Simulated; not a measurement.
C₂H₁₁InOSi (SMILES [CH3][InH-]([CH3])[OH+][SiH3])

Input file:

```
crystal:
  periodic: [false, false, false]
  atoms:
    - {symbol: C, position_ang: [-0.395740, 2.308162, -0.943507]}
    - {symbol: In, position_ang: [0.923395, 1.009677, 0.172616]}
    - {symbol: C, position_ang: [1.823340, -0.709274, -0.795555]}
    - {symbol: O, position_ang: [-0.822849, -0.320371, 1.321365]}
    - {symbol: Si, position_ang: [-1.482068, -1.758141, 0.782364]}
    - {symbol: H, position_ang: [-0.953370, 1.743365, -1.693064]}
    - {symbol: H, position_ang: [0.178081, 3.079956, -1.462455]}
    - {symbol: H, position_ang: [-1.103254, 2.806017, -0.278314]}
    - {symbol: H, position_ang: [1.526958, 1.510244, 1.733007]}
    - {symbol: H, position_ang: [2.766377, -0.421301, -1.267037]}
    - {symbol: H, position_ang: [1.174066, -1.113770, -1.574970]}
    - {symbol: H, position_ang: [2.044068, -1.498574, -0.073786]}
    - {symbol: H, position_ang: [-0.689366, -0.206057, 2.265386]}
    - {symbol: H, position_ang: [-0.576197, -2.893318, 1.083563]}
    - {symbol: H, position_ang: [-1.646804, -1.579073, -0.674518]}
    - {symbol: H, position_ang: [-2.789436, -1.980142, 1.449305]}
basis:
  gaussian: {orbitals: def2-TZVPP}
hamiltonian: {xc: pbe0, dispersion: d4}
output: {orbitals: {seedname: orbitals}}
```

Command:

```sh
dft run in.yaml --threads 4 --pin off --events-out ev --progress --plain --max-ram 11315MiB
```

Geometry: PBE0-D4/def2-TZVP; core potentials replace the inner electrons of In.

These are results of RKS PBE0-D4/def2-TZVPP, not measurements.

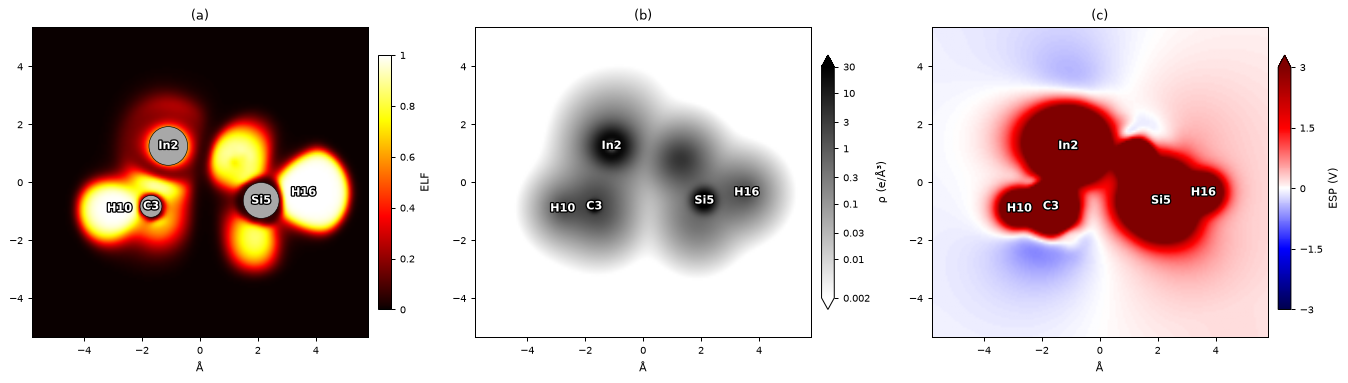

Figure 1. (a) electron localisation function; (b) electron density; (c) electrostatic potential on the plane of atoms In2, C3 and H10. Grey discs cover the atomic cores in the ELF map.

Q: What do the fields say about this system?

A: The plane passes through In, C, Si and H nuclei. C–In (2.17 Å): the density is about 0.65 e/Å³ at the midpoint; the ELF peaks at about 0.90 in the valence shell of C, 0.7 Å from its nucleus, and drops to about 0.20 between the two atoms. C–H (1.09 Å): ρ at the midpoint is about 1.9 e/Å³; the ELF climbs to about 1 towards the hydrogen, as it does in any bond to H (an ordinary covalent bond to hydrogen). Si–H (1.48 Å): the density is about 0.83 e/Å³ at the midpoint; the ELF climbs to about 1 towards the hydrogen. The ELF also peaks beside O4, away from the bonds: lone-pair regions. In this plane, outside the dense part of the molecule, the potential is most negative (−0.7 V) near C3.

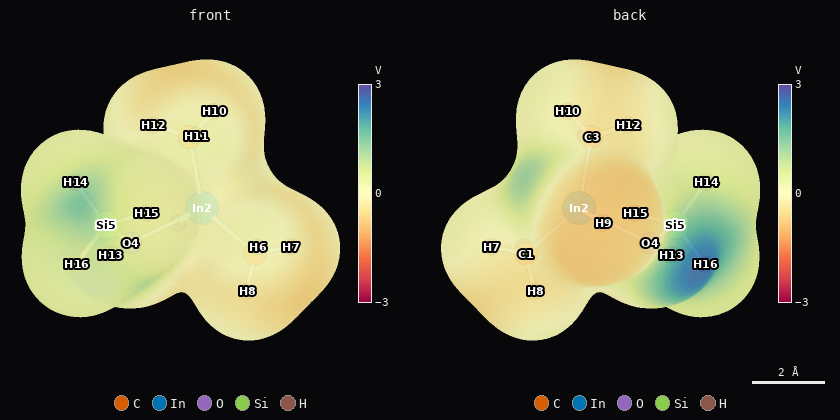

Figure 2. The molecular electrostatic potential painted on the density surface at 0.001 e/bohr³, seen from the front and from behind; the colour scale runs from red (negative) to blue (positive).

Q: Where is the surface potential most negative and most positive?

A: The most negative region (about −0.8 V) lies over H9, the most positive (about +2.5 V) over H13.

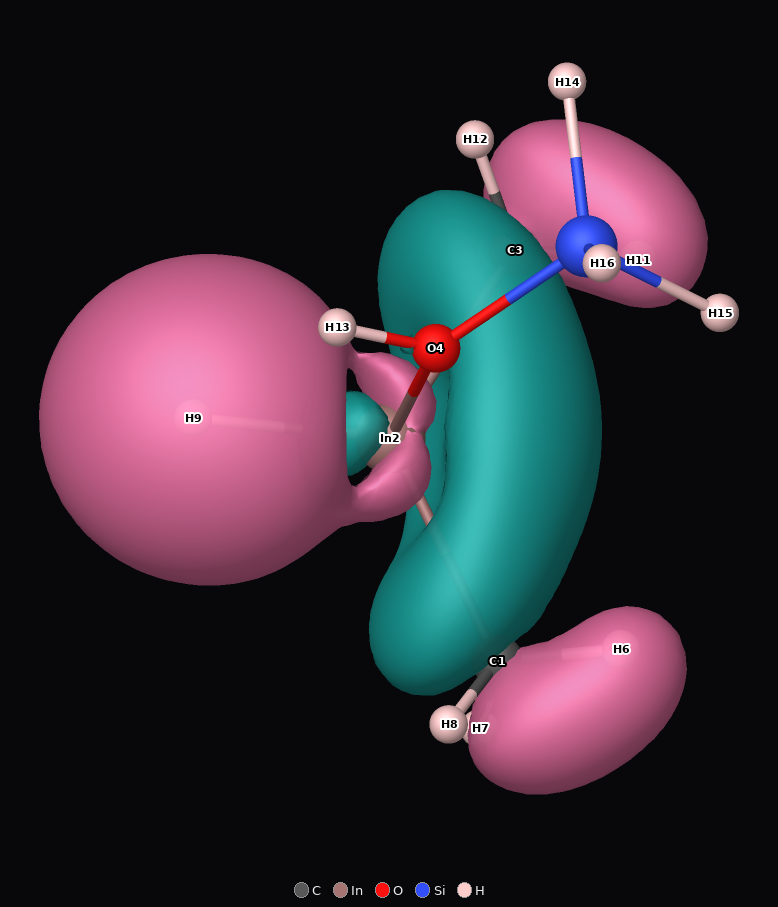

Figure 3. The HOMO−1 at ±0.08 Å⁻³ᐟ² (teal and pink are the two phases), seen at an oblique angle.

Q: Describe this orbital and give its energy.

A: Its weight (Hirshfeld) is mainly on H9 (about 35 %), In2 (about 30 %), C3 (about 15 %) and C1 (about 10 %). Its energy is −7.07 eV.

Run time: the PBE0-D4/def2-TZVPP single point behind this (16 atoms in its input) took 7.5 s of wall time on 4 threads of Arm Neoverse V2. The host was shared, so the time is rough. The program was a development build.
